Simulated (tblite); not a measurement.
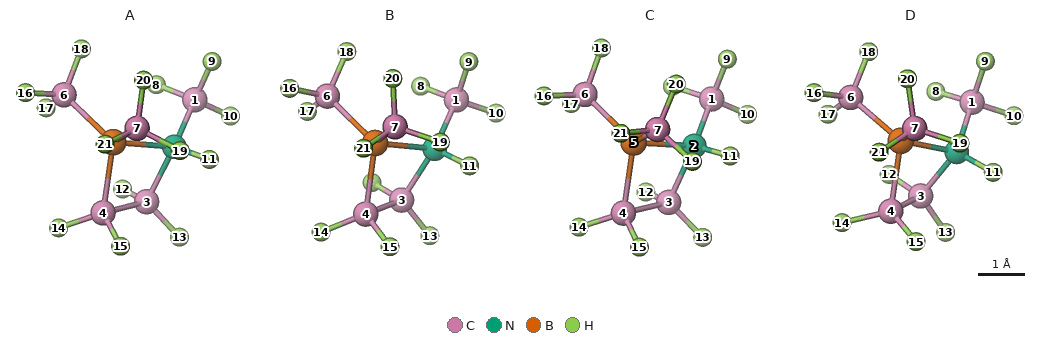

4 geometries from one relaxation of C5H14BN, in shuffled order. A ball-and-stick model, seen from a free direction.

Method: GFN2-xTB geometry optimisation, gas phase (tblite). 

### Order the frames from highest to lowest energy.

D, B, A, C. They are steps 0, 14, 41, 96, at +1.228 eV, +0.100 eV, +0.020 eV relative to the last. The largest move after the best rigid fit is that of H20, 0.64 Å. By element the largest moves are H 0.64 Å, C 0.24 Å, B 0.18 Å, N 0.16 Å. Some distances before and after: N2–B5 1.529 → 1.695 Å, C4–B5 1.595 → 1.640 Å, B5–C6 1.573 → 1.612 Å, C1–H10 1.129 → 1.094 Å. Among the angles between lasting bonds that change: C1–N2–B5 114.4° → 124.9°, B5–N2–H11 116.0° → 105.5°, N2–C3–C4 88.1° → 96.2°. Groups turn about B5–C7 by about 30°. The energy falls by 1.228 eV in 96 geometry steps. The run took 0.97 s on 1 thread of Arm Neoverse N1, with other jobs on the host.
